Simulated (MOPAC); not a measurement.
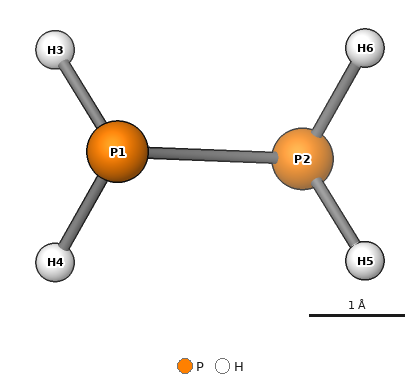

The structure as given in the input (ball-and-stick view, seen on its broad side; atoms are numbered from 1 in the order of the input).

Frequency calculation of P2H4 (part 1 of 2)

P2H4, SMILES PP, computed with PM6-DH2X, closed shell, dispersion DH2X (MOPAC 23.2.5).

The geometry was optimised with PM6-DH2X.

### The input (h4p2.mop)
```
PM6-DH2X FORCE THERMO(200,600,200) AUX(PRECISION=9) THREADS=1
H4P2 frequencies

P      0.304965 +1    -1.053539 +1    -0.090396 +1
P     -0.316719 +1     1.066283 +1     0.088947 +1
H     -0.427244 +1    -1.638055 +1     1.025854 +1
H     -0.525331 +1    -1.477688 +1    -1.210447 +1
H      0.415922 +1     1.650923 +1    -1.026958 +1
H      0.513206 +1     1.490212 +1     1.209357 +1
```

Hardware: 1 thread of Arm Neoverse N1, 98 GiB of memory available, shared host.

Command:
```bash
mopac h4p2.mop
```

### What the program printed
```
MOPAC v23.2.5
PM6-DH2X CALCULATION RESULTS

 *  PM6-DH2X   - CORRECT DISPERSION, HALOGEN AND HYDROGEN BOND TERMS USING PM6-DH2X
 *  FORCE      - FORCE CALCULATION SPECIFIED
 *  THREADS=1  - MULTI-THREADING NOT USED
 *  AUX        - OUTPUT AUXILIARY INFORMATION
 *  THERMO     - THERMODYNAMIC QUANTITIES TO BE CALCULATED
PM6-DH2X FORCE THERMO(200,600,200) AUX(PRECISION=9) THREADS=1
 H4P2 frequencies

   ATOM   CHEMICAL          X               Y               Z
  NUMBER   SYMBOL      (ANGSTROMS)     (ANGSTROMS)     (ANGSTROMS)

     1       P          0.30496500  *  -1.05353900  *  -0.09039600  *
     2       P         -0.31671900  *   1.06628300  *   0.08894700  *
     3       H         -0.42724400  *  -1.63805500  *   1.02585400  *
     4       H         -0.52533100  *  -1.47768800  *  -1.21044700  *
     5       H          0.41592200  *   1.65092300  *  -1.02695800  *
     6       H          0.51320600  *   1.49021200  *   1.20935700  *

          CARTESIAN COORDINATES

    NO.       ATOM           X           Y           Z

     1         P          0.3050     -1.0535     -0.0904
     2         P         -0.3167      1.0663      0.0889
     3         H         -0.4272     -1.6381      1.0259
     4         H         -0.5253     -1.4777     -1.2104
     5         H          0.4159      1.6509     -1.0270
     6         H          0.5132      1.4902      1.2094

           Empirical Formula: H4 P2  =     6 atoms

      MOLECULAR POINT GROUP   :   C2h

      RHF CALCULATION, NO. OF DOUBLY OCCUPIED LEVELS = 7

          HEAT OF FORMATION =      -6.566542 KCALS/MOLE

          CARTESIAN COORDINATE DERIVATIVES

   NUMBER  ATOM         X            Y            Z

     1       P      0.001348     0.000093    -0.001222
     2       P      0.000559    -0.000048    -0.000097
     3       H      0.000914    -0.001291     0.000542
     4       H     -0.001805     0.000708     0.000251
     5       H      0.000125    -0.000024     0.000609
     6       H     -0.001142     0.000562    -0.000083

 DIPOLE           X         Y         Z       TOTAL
 POINT-CHG.     0.000     0.000     0.000     0.000
 HYBRID        -0.000     0.000     0.000     0.001
 SUM           -0.000     0.001     0.000     0.001

          GRADIENT NORM =   0.00350

          MOLECULAR WEIGHT =   65.98

          ROTATIONAL CONSTANTS IN CM(-1)

          A =    2.11206995   B =    0.19406300   C =    0.18933164

           PRINCIPAL MOMENTS OF INERTIA IN UNITS OF 10**(-40)*GRAM-CM**2

          A =       13.2537   B =      144.2457   C =      147.8504

          ORIENTATION OF MOLECULE IN FORCE CALCULATION

    NO.       ATOM         X         Y         Z

     1          P      -1.1082   -0.0000   -0.0000
     2          P       1.1082   -0.0000   -0.0000
     3          H      -1.3715    1.4333   -0.0000
     4          H      -1.3716   -0.3236   -1.3963
     5          H       1.3716   -1.4333    0.0006
     6          H       1.3715    0.3241    1.3962

    FIRST DERIVATIVES WILL BE USED IN THE CALCULATION OF SECOND DERIVATIVES

          ESTIMATED TIME TO COMPLETE CALCULATION =        0.28 SECONDS

    FOR POINT-GROUP C2h  THERE ARE   4 UNIQUE SYMMETRY FUNCTIONS.

 STEP:   1 TIME =     0.01 SECS, INTEGRAL =      0.01 TIME LEFT: 172799.98
 STEP:   2 TIME =     0.01 SECS, INTEGRAL =      0.02 TIME LEFT: 172799.98
 STEP:   3 TIME =     0.01 SECS, INTEGRAL =      0.02 TIME LEFT: 172799.97
 STEP:   4                       INTEGRAL =      0.02 TIME LEFT: 172799.97
 STEP:   5                       INTEGRAL =      0.02 TIME LEFT: 172799.97
 STEP:   6                       INTEGRAL =      0.02 TIME LEFT: 172799.97
 STEP:   7 TIME =     0.00 SECS, INTEGRAL =      0.02 TIME LEFT: 172799.97
 STEP:   8 TIME =     0.01 SECS, INTEGRAL =      0.03 TIME LEFT: 172799.96
 STEP:   9 TIME =     0.01 SECS, INTEGRAL =      0.04 TIME LEFT: 172799.95
 STEP:  10                       INTEGRAL =      0.04 TIME LEFT: 172799.95
 STEP:  11                       INTEGRAL =      0.04 TIME LEFT: 172799.95
 STEP:  12                       INTEGRAL =      0.04 TIME LEFT: 172799.95
 STEP:  13                       INTEGRAL =      0.04 TIME LEFT: 172799.95
 STEP:  14                       INTEGRAL =      0.04 TIME LEFT: 172799.95
 STEP:  15                       INTEGRAL =      0.04 TIME LEFT: 172799.95
 STEP:  16                       INTEGRAL =      0.04 TIME LEFT: 172799.95
 STEP:  17                       INTEGRAL =      0.04 TIME LEFT: 172799.95
 STEP:  18                       INTEGRAL =      0.04 TIME LEFT: 172799.95

(To convert to Hartree/Bohr^2, multiply by (10^(-21) x N x a0^2)/(4.184 x 627.51) =  0.0642)

           FORCE MATRIX IN MILLIDYNES/ANGSTROM

                  P  1       P  2       H  3       H  4       H  5       H  6
 ------------------------------------------------------------------------------
     P    1   8.299733
     P    2   3.734178   8.299733
     H    3   4.188986   0.305826   4.342404
     H    4   4.188620   0.305750   0.348861   4.342404
     H    5   0.305750   4.188620   0.078061   0.005772   4.342404
     H    6   0.305886   4.188930   0.005772   0.078061   0.348861   4.342404

          HEAT OF FORMATION =      -6.566542 KCALS/MOLE

          ZERO POINT ENERGY      24.364 KCAL/MOL

           NORMAL COORDINATE ANALYSIS (Total motion = 1 Angstrom)

   Root No.       1         2         3         4         5         6         7         8

                 1 Au      1 Ag      2 Au      1 Bu      2 Ag      1 Bg      2 Bu      3 Ag

                 164.2     647.8     660.7     697.8     860.0     877.8    1093.2    1096.8

           1    0.0000   -0.1790   -0.0000   -0.0146    0.0120   -0.0000   -0.0050    0.0078
           2   -0.0075    0.0040    0.0018   -0.0036    0.0120    0.0140    0.0070   -0.0048
           3   -0.0059   -0.0050    0.0015    0.0046   -0.0151    0.0111   -0.0088    0.0060
           4    0.0000    0.1790    0.0000   -0.0146   -0.0120    0.0000   -0.0050   -0.0078
           5   -0.0075   -0.0040    0.0018   -0.0036   -0.0120   -0.0140    0.0070    0.0048
           6   -0.0059    0.0050    0.0015    0.0046    0.0151   -0.0111   -0.0088   -0.0060
           7    0.0017   -0.1581   -0.2443    0.2245   -0.2142   -0.2385    0.0765   -0.1025
           8   -0.0073    0.0041   -0.0474    0.0467   -0.0370   -0.0346    0.0144   -0.0182
           9    0.2451   -0.0268    0.0017   -0.0777    0.0985    0.0000    0.2311   -0.2213
          10   -0.0017   -0.1581    0.2443    0.2245   -0.2142    0.2385    0.0765   -0.1025
          11    0.2371    0.0252   -0.0091    0.0652   -0.0876   -0.0078   -0.2284    0.2196
          12   -0.0626   -0.0101   -0.0465   -0.0630    0.0583   -0.0338    0.0383   -0.0323
          13    0.0017    0.1581   -0.2443    0.2245    0.2142    0.2385    0.0765    0.1025
          14   -0.0073   -0.0041   -0.0474    0.0467    0.0370    0.0346    0.0144    0.0182
          15    0.2451    0.0268    0.0017   -0.0777   -0.0985   -0.0000    0.2311    0.2213
          16   -0.0017    0.1581    0.2443    0.2245    0.2142   -0.2385    0.0765    0.1025
          17    0.2371   -0.0252   -0.0091    0.0652    0.0876    0.0078   -0.2284   -0.2196
          18   -0.0626    0.0101   -0.0465   -0.0630   -0.0583    0.0338    0.0383    0.0323

   Root No.       9        10        11        12

                 2 Bg      4 Ag      3 Au      3 Bu

                2733.0    2735.8    2736.2    2740.0

           1    0.0000    0.0027    0.0000    0.0031
           2   -0.0093   -0.0056   -0.0095   -0.0058
           3   -0.0074    0.0071   -0.0076    0.0073
           4    0.0000   -0.0027    0.0000    0.0031
           5    0.0093    0.0056   -0.0095   -0.0058
           6    0.0074   -0.0071   -0.0076    0.0073
           7   -0.0485   -0.0477   -0.0482   -0.0475
           8    0.2392    0.2405    0.2391    0.2403
           9   -0.0000    0.0086    0.0002    0.0088
          10    0.0485   -0.0477    0.0482   -0.0475
          11    0.0540   -0.0628    0.0542   -0.0628
          12    0.2330   -0.2323    0.2329   -0.2321
          13    0.0485    0.0477   -0.0482   -0.0475
          14   -0.2392   -0.2405    0.2391    0.2403
          15    0.0000   -0.0086    0.0002    0.0087
          16   -0.0485    0.0477    0.0482   -0.0475
          17   -0.0540    0.0628    0.0542   -0.0629
          18   -0.2330    0.2323    0.2329   -0.2321

           MASS-WEIGHTED COORDINATE ANALYSIS (NORMAL COORDINATES)

   Root No.       1         2         3         4         5         6         7         8

                 1 Au      1 Ag      2 Au      1 Bu      2 Ag      1 Bg      2 Bu      3 Ag

                 164.2     647.8     660.7     697.8     860.0     877.8    1093.2    1096.8

           1    0.0000   -0.6889   -0.0000   -0.1621    0.1305   -0.0000   -0.0555    0.0866
           2   -0.0835    0.0153    0.0204   -0.0404    0.1305    0.1548    0.0777   -0.0533
           3   -0.0664   -0.0192    0.0163    0.0508   -0.1643    0.1230   -0.0978    0.0671
           4    0.0000    0.6889    0.0000   -0.1621   -0.1305    0.0000   -0.0555   -0.0866
           5   -0.0835   -0.0153    0.0205   -0.0404   -0.1305   -0.1548    0.0777    0.0533
           6   -0.0664    0.0192    0.0162    0.0508    0.1643   -0.1230   -0.0977   -0.0671
           7    0.0035   -0.1098   -0.4905    0.4493   -0.4205   -0.4751    0.1540   -0.2065
           8   -0.0148    0.0029   -0.0951    0.0934   -0.0727   -0.0690    0.0289   -0.0366
           9    0.4940   -0.0186    0.0034   -0.1555    0.1933    0.0000    0.4649   -0.4456
          10   -0.0035   -0.1098    0.4905    0.4493   -0.4205    0.4751    0.1540   -0.2065
          11    0.4779    0.0175   -0.0182    0.1304   -0.1719   -0.0156   -0.4594    0.4424
          12   -0.1261   -0.0070   -0.0934   -0.1262    0.1145   -0.0672    0.0770   -0.0651
          13    0.0035    0.1098   -0.4905    0.4493    0.4205    0.4751    0.1540    0.2065
          14   -0.0148   -0.0029   -0.0951    0.0934    0.0727    0.0690    0.0289    0.0366
          15    0.4940    0.0186    0.0034   -0.1556   -0.1933   -0.0000    0.4649    0.4456
          16   -0.0035    0.1098    0.4905    0.4493    0.4205   -0.4751    0.1540    0.2065
          17    0.4779   -0.0175   -0.0182    0.1304    0.1719    0.0156   -0.4594   -0.4424
          18   -0.1261    0.0070   -0.0934   -0.1261   -0.1145    0.0672    0.0770    0.0651

   Root No.       9        10        11        12

                 2 Bg      4 Ag      3 Au      3 Bu

                2733.0    2735.8    2736.2    2740.0

           1    0.0000    0.0302    0.0000    0.0346
           2   -0.1039   -0.0626   -0.1065   -0.0645
           3   -0.0825    0.0788   -0.0846    0.0812
           4    0.0000   -0.0302    0.0000    0.0346
           5    0.1039    0.0626   -0.1065   -0.0645
           6    0.0825   -0.0788   -0.0846    0.0812
           7   -0.0975   -0.0962   -0.0969   -0.0958
           8    0.4814    0.4847    0.4810    0.4843
           9   -0.0001    0.0174    0.0004    0.0177
          10    0.0975   -0.0962    0.0969   -0.0958
          11    0.1087   -0.1265    0.1091   -0.1266
          12    0.4689   -0.4682    0.4685   -0.4678
          13    0.0975    0.0962   -0.0969   -0.0958
          14   -0.4813   -0.4847    0.4810    0.4843
          15    0.0001   -0.0174    0.0004    0.0175
          16   -0.0975    0.0962    0.0969   -0.0958
          17   -0.1087    0.1265    0.1091   -0.1268
          18   -0.4689    0.4682    0.4685   -0.4677

          DESCRIPTION OF VIBRATIONS
```

Time and hardware: the MOPAC run behind this (6 atoms in its input) took 0.08 s of wall time on one thread of Arm Neoverse N1. The machine was shared with other jobs, which can slow a run.
